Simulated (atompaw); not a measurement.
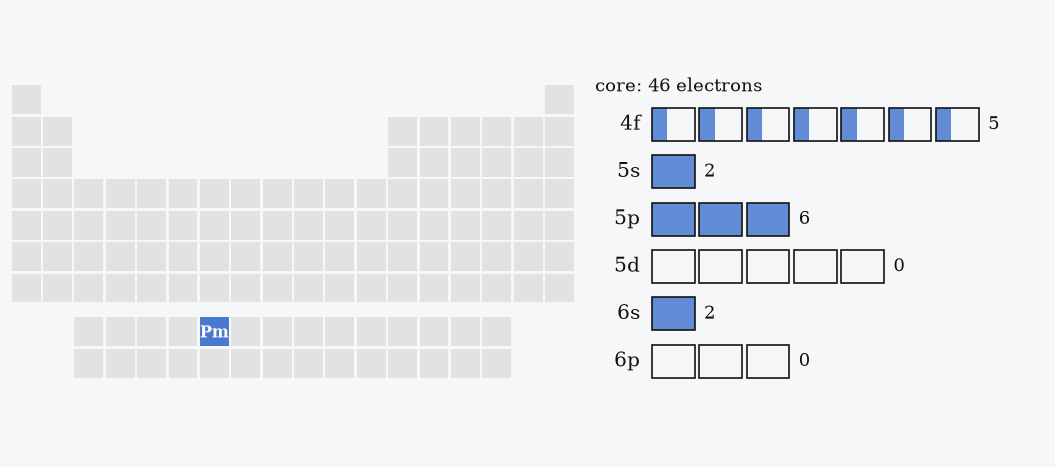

Figure 1. Left, the place of promethium in the periodic table; right, the valence shells of the reference configuration: a box for each of the 2l + 1 orbitals, shaded by the share of the shell that is filled, with the electron count at the right.

Pm: pseudopotential generation

System: promethium (Pm, Z = 61), core [Kr] 4d10, reference valence 4f5 5s2 5p6 5d0 6s2 6p0, valence charge 15.
Method: PAW (atompaw) potential, PBE, non-relativistic, made with atompaw 4.2.0.5.

**Input file**
```
Pm 61
GGA-PBE loggrid 2001 logderivrange -5 5 251
6 6 5 4 0 0
6 1 0
5 2 0
4 3 5
0 0 0
c
c
c
c
v
v
c
c
c
v
v
c
c
v
v
3
3.00 2.70 2.65 1.80
n
n
y
0.25
n
y
1.2
n
custom rrkj gramschmidtortho besselshape
4 1 troulliermartins
2.15
3.00
2.40
3.00
3.00
3.00
1.70
1.70
```

The lines that ask for output files, and the closing END, are left off the end of the input.

Run as:
```bash
atompaw < Pm.input > Pm.log
```

**Output**
```
Orbital energies
n l occupancy energy
AndersonMixIter 2000 -1.796820909745E+04 1.323941539789E+07
Anderson Mix F 13239415.397892939 iter = 0
Sadly the program has not converged.
Consider trying splineinterp
```

**Outcome**

- outcome: ended with an error
- hardware: 1 CPU thread, shared host
- wall time: 77 s

**What went wrong**

The generator stopped with the message “atompaw: Consider trying splineinterp”.
